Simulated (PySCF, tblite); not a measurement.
# C10H14N2Se2, a complex of two parts: infrared bands, interaction energy, NMR shifts and electronic excitations

What infrared bands, interaction energy, NMR shifts and electronic excitations should one expect for 2 × `C[C@@H]1C[Se][C@@H]1C#N`?

Programs: tblite 0.8.0 and PySCF 2.14.0. All values are calculated, for the isolated system unless a continuum is named. Atoms count from 0, parts from 1.

## 1. Starting point

28 atoms, charge 0, multiplicity 1; geometry: rigid parts in contact. Parts: 1 = atoms 0–13, `C[C@@H]1C[Se][C@@H]1C#N`, charge 0; 2 = atoms 14–27, `C[C@@H]1C[Se][C@@H]1C#N`, charge 0.

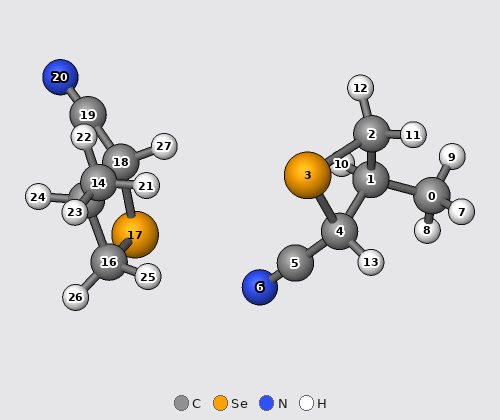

The starting geometry (carbon grey, selenium orange, nitrogen blue, hydrogen white), atoms numbered.

## 2. Bringing the parts together with GFN2-xTB

The job: settings as JSON, then the geometry in Å.

```
{"job": {"kind": "dock", "xc": "GFN2-xTB", "basis": "xTB"}, "charge": 0, "multiplicity": 1, "parts": [{"atoms": "0-13", "charge": 0, "multiplicity": 1}, {"atoms": "14-27", "charge": 0, "multiplicity": 1}]}
C     -1.574710     0.048905    -0.117584
C     -0.146413    -0.095970     0.375632
C      0.459214     1.162651     1.002328
Se     2.244763     0.853680     0.188206
C      0.888827    -0.316542    -0.745771
C      1.290306    -1.663994    -0.966371
N      1.601491    -2.756022    -1.112983
H     -1.654625     0.870055    -0.827898
H     -1.900846    -0.867014    -0.606322
H     -2.241244     0.249719     0.718361
H     -0.083759    -0.927757     1.083632
H      0.031126     2.083406     0.606412
H      0.474887     1.192469     2.089371
H      0.610982     0.166414    -1.687013
C      6.757816    -0.725334     0.789515
C      6.168722    -2.120433     0.894149
C      5.564802    -2.673334    -0.399389
Se     4.037972    -3.530542     0.538921
C      4.917165    -2.211054     1.790426
C      5.134231    -2.676123     3.117856
N      5.338648    -3.063256     4.175777
H      6.015120    -0.021382     0.417934
H      7.101879    -0.385926     1.764482
H      7.604403    -0.726338     0.106370
H      6.926348    -2.812735     1.273333
H      5.194216    -1.892809    -1.063652
H      6.185632    -3.374238    -0.952653
H      4.323002    -1.292712     1.791476
```

Method: GFN2-xTB search for minima from random contacts, gas phase.

Launch:

```bash
OMP_NUM_THREADS=1 python cluster_run.py task.json out
```

The driver reads the jobs from task.json and runs them one after another.

Log:

```text
step      E/eV     max force
  0   -1105.70461    0.131
  1   -1105.70456    0.336
  2   -1105.70545    0.067
  3   -1105.70589    0.084
  4   -1105.70673    0.180
  5   -1105.70690    0.327
  6   -1105.70773    0.103
  7   -1105.70830    0.090
  8   -1105.70918    0.175
  9   -1105.70991    0.156
 10   -1105.71089    0.080
 11   -1105.71183    0.074
 12   -1105.71275    0.116
 13   -1105.71362    0.129
 14   -1105.71458    0.092
 15   -1105.71560    0.077
 16   -1105.71652    0.117
 17   -1105.71728    0.114
 18   -1105.71800    0.062
 19   -1105.71891    0.089
 20   -1105.72019    0.125
 21   -1105.72196    0.167
 22   -1105.72405    0.136
 23   -1105.72621    0.100
 24   -1105.72844    0.136
 25   -1105.73084    0.183
 26   -1105.73302    0.135
 27   -1105.73478    0.122
 28   -1105.73635    0.110
 29   -1105.73788    0.120
 30   -1105.73944    0.101
 31   -1105.74098    0.094
 32   -1105.74254    0.104
 33   -1105.74431    0.128
 34   -1105.74649    0.173
 35   -1105.74923    0.145
 36   -1105.75227    0.139
 37   -1105.75522    0.157
 38   -1105.75804    0.135
 39   -1105.76079    0.114
 40   -1105.76263    0.098
 41   -1105.76458    0.126
 42   -1105.76673    0.108
 43   -1105.76876    0.194
 44   -1105.77062    0.083
 45   -1105.77254    0.131
 46   -1105.77412    0.135
 47   -1105.77604    0.100
 48   -1105.77815    0.102
 49   -1105.78055    0.123
 50   -1105.78323    0.133
 51   -1105.78596    0.115
 52   -1105.78836    0.120
 53   -1105.79037    0.146
 54   -1105.79227    0.126
 55   -1105.79428    0.091
 56   -1105.79646    0.088
 57   -1105.79831    0.131
 58   -1105.80152    0.175
 59   -1105.80561    0.202
 60   -1105.81036    0.160
 61   -1105.81451    0.119
 62   -1105.81804    0.177
 63   -1105.82140    0.244
 64   -1105.82509    0.210
 65   -1105.82850    0.193
 66   -1105.82963    0.470
 67   -1105.83182    0.077
 68   -1105.83277    0.105
 69   -1105.83433    0.154
 70   -1105.83517    0.094
 71   -1105.83599    0.081
 72   -1105.83678    0.104
 73   -1105.83774    0.096
 74   -1105.83841    0.054
 75   -1105.83916    0.057
 76   -1105.83969    0.056
 77   -1105.84022    0.060
 78   -1105.84078    0.053
 79   -1105.84136    0.065
 80   -1105.84184    0.046
 81   -1105.84222    0.065
 82   -1105.84252    0.039
 83   -1105.84279    0.038
 84   -1105.84300    0.041
 85   -1105.84315    0.032
 86   -1105.84326    0.020
 87   -1105.84338    0.025
 88   -1105.84350    0.031
 89   -1105.84363    0.027
 90   -1105.84377    0.024
 91   -1105.84394    0.030
 92   -1105.84418    0.033
 93   -1105.84452    0.056
 94   -1105.84500    0.054
 95   -1105.84561    0.049
 96   -1105.84630    0.066
 97   -1105.84704    0.058
 98   -1105.84768    0.062
 99   -1105.84818    0.053
100   -1105.84852    0.033
101   -1105.84882    0.047
102   -1105.84909    0.050
103   -1105.84937    0.036
104   -1105.84965    0.034
105   -1105.84996    0.039
106   -1105.85029    0.036
107   -1105.85064    0.041
108   -1105.85091    0.035
109   -1105.85109    0.029
110   -1105.85123    0.033
111   -1105.85136    0.023
112   -1105.85148    0.022
113   -1105.85157    0.014

distinct minima (kcal/mol above the lowest): 0.00 2.69 3.61
binding energy -7.906 kcal/mol
```

Relaxation path:

```csv
step,energy from step 0 (eV),largest force (eV/Å)
0,0.0000,0.1312
4,-0.0021,0.1797
8,-0.0046,0.1740
12,-0.0081,0.1154
16,-0.0119,0.1164
20,-0.0156,0.1257
24,-0.0238,0.1365
28,-0.0317,0.1096
32,-0.0379,0.1038
36,-0.0477,0.1390
40,-0.0580,0.0972
44,-0.0660,0.0833
48,-0.0735,0.1015
52,-0.0838,0.1196
56,-0.0919,0.0877
60,-0.1057,0.1592
64,-0.1205,0.2105
68,-0.1282,0.1048
72,-0.1322,0.1039
76,-0.1351,0.0562
80,-0.1372,0.0462
84,-0.1384,0.0410
88,-0.1389,0.0310
92,-0.1396,0.0331
96,-0.1417,0.0658
100,-0.1439,0.0328
104,-0.1450,0.0333
108,-0.1463,0.0355
112,-0.1469,0.0220
113,-0.1470,0.0144
```

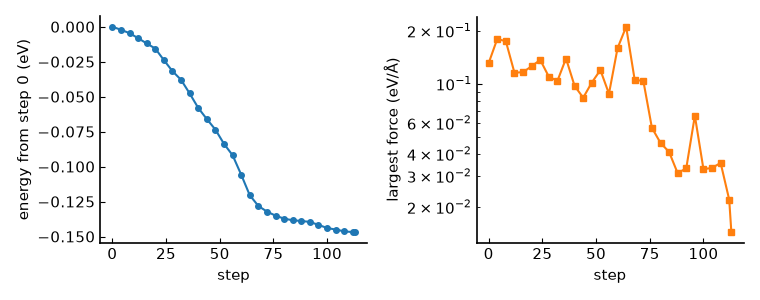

Energy and largest force along the relaxation.

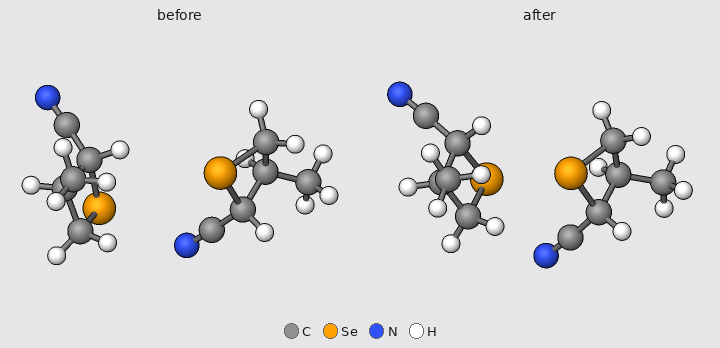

The geometry before (left) and after (right).

Close pairs (by a distance rule), those that changed most:

```csv
bond,before (Å),after (Å),change (Å)
C16–Se17,1.987,1.974,-0.013
C2–Se3,1.987,1.977,-0.010
Se3–C4,2.020,2.016,-0.004
C14–H21,1.089,1.092,+0.003
C4–C5,1.423,1.421,-0.002
Se17–C18,2.020,2.018,-0.002
C16–H25,1.090,1.092,+0.002
C5–N6,1.145,1.147,+0.002
```

Contacts between the parts in the structure taken on (a selection, picked against the atoms' radii; other short pairs can be missing):

| atoms | distance (Å) | kind (by distance and angle) | angle (°) |
| --- | --- | --- | --- |
| N6···Se17 | 3.08 | inside the van der Waals sum | – |

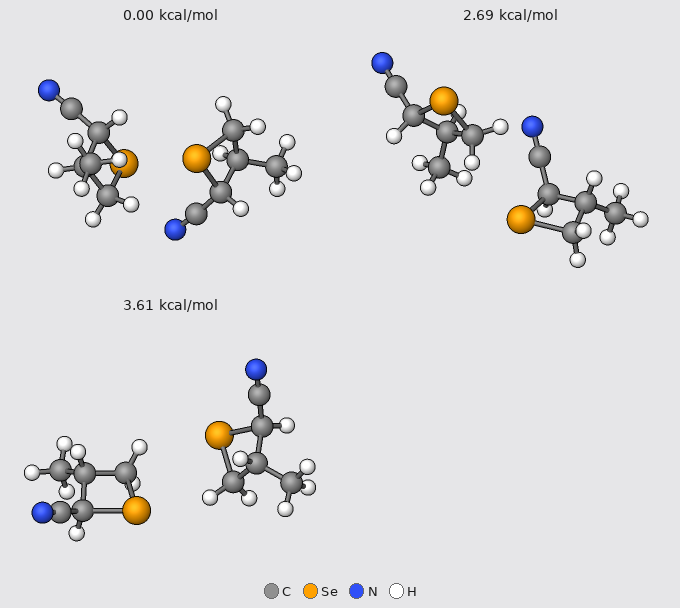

The minima found from 4 starts, with xTB energies counted from the lowest.

## 3. Infrared spectrum: GFN2-xTB

The job: settings as JSON, then the geometry in Å.

```
{"job": {"kind": "ir", "xc": "GFN2-xTB", "basis": "xTB"}, "charge": 0, "multiplicity": 1, "parts": [{"atoms": "0-13", "charge": 0, "multiplicity": 1}, {"atoms": "14-27", "charge": 0, "multiplicity": 1}]}
C     -1.233616    -0.014546    -0.205145
C      0.183166    -0.317195     0.245489
C      0.850632     0.783502     1.072644
Se     2.596580     0.574332     0.169515
C      1.198827    -0.395799    -0.911873
C      1.567223    -1.710132    -1.306598
N      1.888472    -2.783729    -1.548895
H     -1.266456     0.916228    -0.770054
H     -1.608637    -0.817921    -0.836213
H     -1.889534     0.081394     0.657231
H      0.205970    -1.261812     0.798556
H      0.449046     1.776064     0.870600
H      0.895118     0.606601     2.144712
H      0.934186     0.226069    -1.771083
C      6.437427    -0.649380     0.620642
C      5.768419    -1.983472     0.903825
C      4.755783    -2.416178    -0.161765
Se     3.363258    -2.913339     1.146131
C      4.835938    -1.949235     2.132936
C      5.321225    -2.608455     3.295578
N      5.728776    -3.156571     4.215066
H      5.683848     0.127192     0.475476
H      7.080788    -0.360628     1.449727
H      7.042410    -0.714913    -0.281315
H      6.529876    -2.756989     1.042372
H      4.413468    -1.590522    -0.788792
H      5.051986    -3.256210    -0.786659
H      4.485780    -0.940572     2.372437
```

Method: GFN2-xTB harmonic vibrations, gas phase.

Log:

```text
mode    cm-1     km/mol
  1     -16.6      3.99
  2      19.2      0.91
  3      35.3      0.35
  4      46.8      0.42
  5      50.4      1.17
  6      55.6      1.33
  7      83.4      4.02
  8      87.9      2.41
  9     119.5     10.68
 10     125.7      2.26
 11     158.8      6.84
 12     172.4      4.36
 13     219.6      0.19
 14     236.9      0.25
 15     281.6      0.61
 16     295.2      0.54
 17     338.1      0.24
 18     341.3      0.74
 19     413.1      4.01
 20     418.1      3.97
 21     438.6      0.79
 22     451.2      2.07
 23     526.1      1.67
 24     528.1      1.15
 25     617.0      6.25
 26     621.1     10.86
 27     661.2      6.07
 28     666.8      7.05
 29     805.0      2.13
 30     806.8      3.15
 31     882.9      0.72
 32     884.0      0.54
 33     946.6      3.33
 34     948.9      4.02
 35     982.5      2.93
 36     982.9      4.36
 37    1016.4      3.00
 38    1024.1      2.45
 39    1043.0      3.07
 40    1047.2      7.56
 41    1099.0      8.09
 42    1101.7     25.44
 43    1128.5      3.15
 44    1130.2      2.57
 45    1145.0      1.67
 46    1145.8      1.41
 47    1159.9      3.13
 48    1161.8     13.01
 49    1210.5      4.86
 50    1211.0      2.83
 51    1287.1      4.64
 52    1295.4      5.14
 53    1314.0      2.82
 54    1316.9      1.82
 55    1410.9      8.17
 56    1412.9      7.00
 57    1429.8      0.25
 58    1432.2      3.50
 59    1489.8      2.56
 60    1492.0      1.28
 61    1492.4      4.73
 62    1493.2      3.47
 63    2366.4    187.75
 64    2379.0    235.06
 65    2912.2      6.11
 66    2927.8      5.10
 67    2943.2      7.81
 68    2947.6     15.89
 69    2951.7     38.38
 70    2980.2     11.62
 71    2987.7     56.22
 72    2999.1     16.51
 73    3005.7     13.11
 74    3020.7     33.41
 75    3030.5     17.33
 76    3033.9     16.09
 77    3035.4     18.83
 78    3040.1     15.71
```

The strongest bands and the atoms that carry them:

```
cm⁻¹  km/mol                       atoms
1102    25.4  C1 25 %, H11 19 %, C0 10 %
2366   187.8            C5 60 %, N6 39 %
2379   235.1          C19 60 %, N20 39 %
2952    38.4          H24 62 %, H25 27 %
2988    56.2                    H21 88 %
3021    33.4                     H7 90 %
```

Strongest bands of the parts alone (cm⁻¹, km/mol): part 1: 1102 (18), 2382 (201), 3027 (34); part 2: 1102 (18), 2382 (201), 3027 (34). Tight-binding stretches of bonds to Ge, As and heavier atoms can be hundreds of cm⁻¹ off.

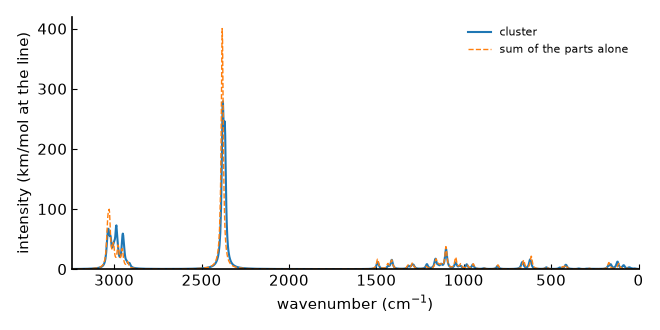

Infrared spectrum, unscaled, lines 14 cm⁻¹ wide, with the parts alone dashed.

On forming the cluster at 298.15 K and 1 atm (harmonic, kcal/mol): zero-point energy +0.34, all enthalpy terms beyond the electronic energy +0.52, −TΔS +13.49. 1 imaginary mode is left out of these sums, so they are rough.

## 4. Interaction energy: PBE0-D3(BJ)/def2-SVP

Settings changed since step 3:

```diff
@@ -1,2 +1,2 @@
-{"job": {"kind": "ir", "xc": "GFN2-xTB", "basis": "xTB"}, "charge": 0, "multiplicity": 1, "parts": [{"atoms": "0-13", "charge": 0, "multiplicity": 1}, {"atoms": "14-27", "charge": 0, "multiplicity": 1}]}
+{"job": {"kind": "inter", "xc": "PBE0", "basis": "def2-SVP", "disp": "d3bj", "pairs": false}, "charge": 0, "multiplicity": 1, "parts": [{"atoms": "0-13", "charge": 0, "multiplicity": 1}, {"atoms": "14-27", "charge": 0, "multiplicity": 1}]}
 C     -1.233616    -0.014546    -0.205145
```

Level: PBE0-D3(BJ)/def2-SVP interaction energy, counterpoise and uncorrected, gas phase.

Log:

```text
part 1, own basis, geometry of the cluster
coarse grid: 55656 points
cycle   1  E = -2649.9027302614  dE = -3.183e-02  |g| = 4.516e-01  |ddm| = 4.264e+00
cycle   2  E = -2649.7518702634  dE =  1.509e-01  |g| = 9.378e-01  |ddm| = 1.357e+00
cycle   3  E = -2649.9522851081  dE = -2.004e-01  |g| = 1.091e-01  |ddm| = 8.806e-01
cycle   4  E = -2649.9548940494  dE = -2.609e-03  |g| = 3.530e-02  |ddm| = 1.330e-01
cycle   5  E = -2649.9551840462  dE = -2.900e-04  |g| = 1.007e-02  |ddm| = 5.715e-02
cycle   6  E = -2649.9552134943  dE = -2.945e-05  |g| = 3.736e-03  |ddm| = 2.153e-02
cycle   7  E = -2649.9552165131  dE = -3.019e-06  |g| = 6.103e-04  |ddm| = 4.369e-03
final grid: 117712 points
cycle   8  E = -2649.9551747040  dE =  1.261e-08  |g| = 8.070e-04  |ddm| = 3.617e-03
cycle   9  E = -2649.9551744541  dE =  2.498e-07  |g| = 1.313e-03  |ddm| = 2.098e-03
cycle  10  E = -2649.9551748494  dE = -3.953e-07  |g| = 2.608e-04  |ddm| = 1.227e-03
cycle  11  E = -2649.9551748646  dE = -1.521e-08  |g| = 3.778e-05  |ddm| = 2.639e-04
cycle  12  E = -2649.9551748650  dE = -3.811e-10  |g| = 6.004e-06  |ddm| = 6.528e-05
converged SCF energy = -2649.9551748650

part 2, own basis, geometry of the cluster
coarse grid: 55656 points
cycle   1  E = -2649.9026817462  dE = -4.112e-02  |g| = 4.511e-01  |ddm| = 4.268e+00
cycle   2  E = -2649.7523305566  dE =  1.504e-01  |g| = 9.365e-01  |ddm| = 1.373e+00
cycle   3  E = -2649.9520966435  dE = -1.998e-01  |g| = 1.078e-01  |ddm| = 8.895e-01
cycle   4  E = -2649.9546378485  dE = -2.541e-03  |g| = 3.522e-02  |ddm| = 1.308e-01
cycle   5  E = -2649.9549269175  dE = -2.891e-04  |g| = 9.912e-03  |ddm| = 5.841e-02
cycle   6  E = -2649.9549553876  dE = -2.847e-05  |g| = 3.713e-03  |ddm| = 2.199e-02
cycle   7  E = -2649.9549583948  dE = -3.007e-06  |g| = 6.023e-04  |ddm| = 4.507e-03
final grid: 117712 points
cycle   8  E = -2649.9549237863  dE =  4.944e-09  |g| = 7.873e-04  |ddm| = 3.328e-03
cycle   9  E = -2649.9549235486  dE =  2.377e-07  |g| = 1.281e-03  |ddm| = 2.089e-03
cycle  10  E = -2649.9549239245  dE = -3.759e-07  |g| = 2.548e-04  |ddm| = 1.211e-03
cycle  11  E = -2649.9549239390  dE = -1.452e-08  |g| = 3.812e-05  |ddm| = 2.633e-04
cycle  12  E = -2649.9549239394  dE = -3.815e-10  |g| = 6.123e-06  |ddm| = 6.726e-05
converged SCF energy = -2649.9549239394

part 1, own basis, relaxed alone
coarse grid: 55656 points
cycle   1  E = -2649.9031113466  dE = -4.552e-02  |g| = 4.516e-01  |ddm| = 4.251e+00
cycle   2  E = -2649.7531932005  dE =  1.499e-01  |g| = 9.358e-01  |ddm| = 1.358e+00
cycle   3  E = -2649.9526269118  dE = -1.994e-01  |g| = 1.085e-01  |ddm| = 8.867e-01
cycle   4  E = -2649.9552045601  dE = -2.578e-03  |g| = 3.512e-02  |ddm| = 1.323e-01
cycle   5  E = -2649.9554919328  dE = -2.874e-04  |g| = 9.882e-03  |ddm| = 5.612e-02
cycle   6  E = -2649.9555202710  dE = -2.834e-05  |g| = 3.774e-03  |ddm| = 2.123e-02
cycle   7  E = -2649.9555233691  dE = -3.098e-06  |g| = 6.186e-04  |ddm| = 4.485e-03
final grid: 117712 points
cycle   8  E = -2649.9555667854  dE =  3.001e-08  |g| = 8.344e-04  |ddm| = 3.887e-03
cycle   9  E = -2649.9555665159  dE =  2.695e-07  |g| = 1.356e-03  |ddm| = 2.126e-03
cycle  10  E = -2649.9555669434  dE = -4.275e-07  |g| = 2.563e-04  |ddm| = 1.291e-03
cycle  11  E = -2649.9555669580  dE = -1.460e-08  |g| = 3.922e-05  |ddm| = 2.583e-04
cycle  12  E = -2649.9555669584  dE = -3.947e-10  |g| = 5.955e-06  |ddm| = 6.023e-05
converged SCF energy = -2649.9555669584

part 2, own basis, relaxed alone: E = -2649.9555669584 (as before)

cluster
final grid: 235424 points
cycle   1  E = -5299.9100551158  dE = -7.707e-03  |g| = 4.396e-02  |ddm| = 7.906e-01
cycle   2  E = -5299.9095847908  dE =  4.703e-04  |g| = 6.342e-02  |ddm| = 1.760e-01
cycle   3  E = -5299.9106224187  dE = -1.038e-03  |g| = 1.400e-02  |ddm| = 9.195e-02
cycle   4  E = -5299.9106595039  dE = -3.709e-05  |g| = 5.172e-03  |ddm| = 1.755e-02
cycle   5  E = -5299.9106652748  dE = -5.771e-06  |g| = 1.689e-03  |ddm| = 6.351e-03
cycle   6  E = -5299.9106658663  dE = -5.916e-07  |g| = 4.271e-04  |ddm| = 2.955e-03
cycle   7  E = -5299.9106659154  dE = -4.908e-08  |g| = 1.490e-04  |ddm| = 9.918e-04
cycle   8  E = -5299.9106659216  dE = -6.193e-09  |g| = 3.586e-05  |ddm| = 2.587e-04
cycle   9  E = -5299.9106659219  dE = -3.074e-10  |g| = 1.958e-05  |ddm| = 8.981e-05
converged SCF energy = -5299.9106659219

part 1 in the basis of the cluster
final grid: 235424 points
cycle   1  E = -2649.9570295799  dE = -1.856e-03  |g| = 5.713e-03  |ddm| = 3.901e-01
cycle   2  E = -2649.9570494515  dE = -1.987e-05  |g| = 3.287e-03  |ddm| = 2.656e-02
cycle   3  E = -2649.9570507777  dE = -1.326e-06  |g| = 2.344e-03  |ddm| = 5.856e-03
cycle   4  E = -2649.9570515931  dE = -8.154e-07  |g| = 1.323e-03  |ddm| = 2.525e-03
cycle   5  E = -2649.9570519730  dE = -3.799e-07  |g| = 1.882e-04  |ddm| = 1.387e-03
cycle   6  E = -2649.9570519816  dE = -8.630e-09  |g| = 5.470e-05  |ddm| = 3.042e-04
cycle   7  E = -2649.9570519823  dE = -6.944e-10  |g| = 1.066e-05  |ddm| = 8.011e-05
converged SCF energy = -2649.9570519823

part 2 in the basis of the cluster
final grid: 235424 points
cycle   1  E = -2649.9561701321  dE = -1.246e-03  |g| = 4.504e-03  |ddm| = 3.362e-01
cycle   2  E = -2649.9561853932  dE = -1.526e-05  |g| = 3.263e-03  |ddm| = 2.288e-02
cycle   3  E = -2649.9561874028  dE = -2.010e-06  |g| = 1.533e-03  |ddm| = 6.844e-03
cycle   4  E = -2649.9561877388  dE = -3.360e-07  |g| = 1.003e-03  |ddm| = 2.345e-03
cycle   5  E = -2649.9561879486  dE = -2.098e-07  |g| = 2.113e-04  |ddm| = 8.964e-04
cycle   6  E = -2649.9561879591  dE = -1.044e-08  |g| = 5.411e-05  |ddm| = 2.934e-04
cycle   7  E = -2649.9561879599  dE = -8.513e-10  |g| = 1.167e-05  |ddm| = 1.028e-04
converged SCF energy = -2649.9561879599

Interaction energy (kcal/mol)
  counterpoise       -3.424
  uncorrected        -5.396
  dispersion part    -5.039
  deformation         0.618
  binding            -2.806

Decomposition of the uncorrected value (kcal/mol)
  electrostatic      -6.374
  Pauli              11.237
  orbital            -5.219
  dispersion         -5.039

Charge of each part in the cluster: 0.011 -0.011
```

It took 4 min on 1 thread of Intel Xeon Platinum 8259CL at 2.50GHz, shared host; peak memory 1.4 GiB.

Contacts at this geometry (a selection, picked against the atoms' radii; other short pairs can be missing):

```
    atoms  distance (Å)  kind (by distance and angle)  angle (°)
N6···Se17          3.08  inside the van der Waals sum          –
```

The decomposition goes in steps from the parts' own densities: electrostatics between them unchanged, then the rise on making their orbitals orthogonal (called Pauli here; it holds the exchange-correlation between the parts too, so it can be small or negative at long range), then orbital relaxation, then the dispersion term. Charges of the parts share the cluster's density out in proportion to the parts' own densities.

The SCF energies in the log hold no dispersion term; the tabulated energies do.

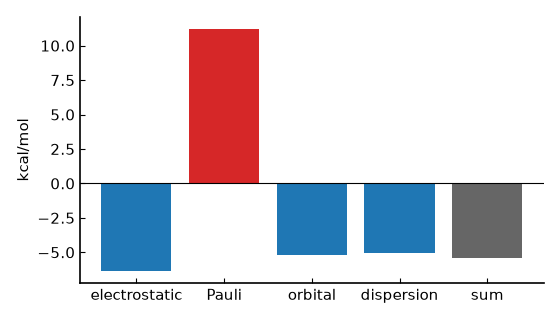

The terms of the uncorrected interaction energy.

The parts:

| part | SMILES | deformation (kcal/mol) | HOMO alone (eV) | charge in the cluster (e) |
| --- | --- | --- | --- | --- |
| 1 | C[C@@H]1C[Se][C@@H]1C#N | 0.22 | -6.62 | 0.011 |
| 2 | C[C@@H]1C[Se][C@@H]1C#N | 0.40 | -6.62 | -0.011 |

(Part 1 of 4 ends here.)
